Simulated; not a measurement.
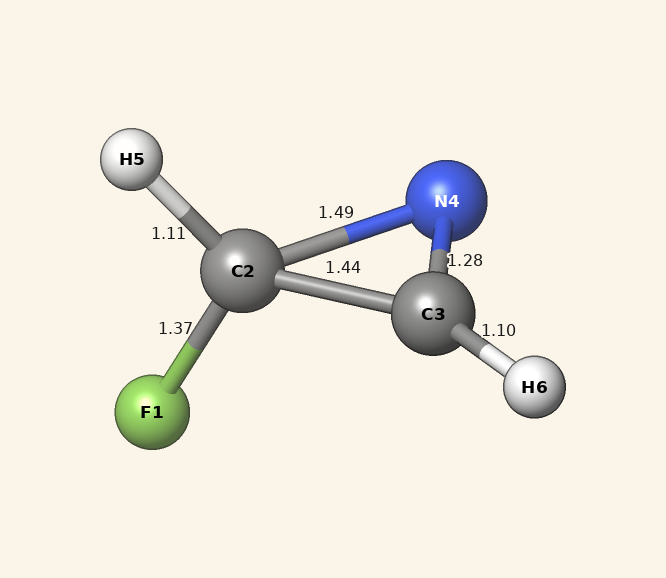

The numbers beside the sticks are distances in Å. Sticks don't show bond order. Computed geometry: PBE-D4/def2-SVP optimisation. No frequency run is at hand to confirm it as a minimum.

### Assign a bond order to each marked bond.

F1–C2 single; C2–C3 single; C2–N4 single; C2–H5 single; C3–N4 double; C3–H6 single.

### Write the SMILES.

F[C@H]1C=N1

The calculation behind this (6 atoms in its input) took 6.5 s of wall time on 2 threads of Arm Neoverse V1. The host was shared, so the time is rough. The program was a development build.
